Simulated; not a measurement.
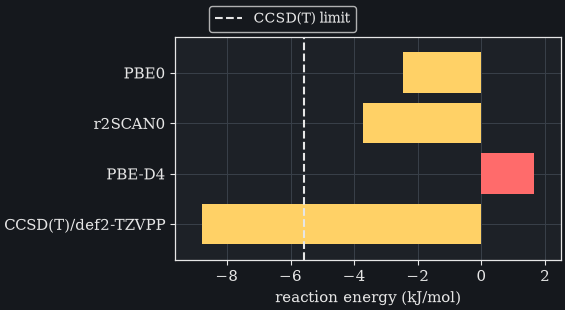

Electronic reaction energy of Si₂H₃SF₃ (F[SiH2]S[SiH](F)F) + CH₅N (CN) → CH₆FNSi (CN[SiH2]F) + SiH₂SF₂ (F[SiH](F)S) (SMILES in brackets) at several levels (functionals in def2-TZVPP unless a basis is named), isolated molecules at PBE0-D4 triple-zeta geometries, minima by their frequencies, no zero-point or thermal terms. The line is frozen-core CCSD(T) at the basis limit (MP2 extrapolated from triple and quadruple zeta, plus CCSD(T) less MP2 in a smaller set). No dispersion term is added to PBE0 and r2SCAN0. The distance of CCSD(T)/def2-TZVPP to the limit includes basis error.

Q: Which level comes closest to the line (CCSD(T) limit), and which misses most?

A: Closest r2SCAN0 (−3.7 kJ/mol), against −5.6 kJ/mol; farthest PBE-D4 (1.7 kJ/mol).

Q: Give the values.

A:
```
             level  kJ/mol  less CCSD(T) limit
              PBE0    −2.5                 3.1
           r2SCAN0    −3.7                 1.9
            PBE-D4     1.7                 7.3
CCSD(T)/def2-TZVPP    −8.8                −3.2
     CCSD(T) limit    −5.6                 0.0
```

Caveats: one conformer of each flexible molecule.
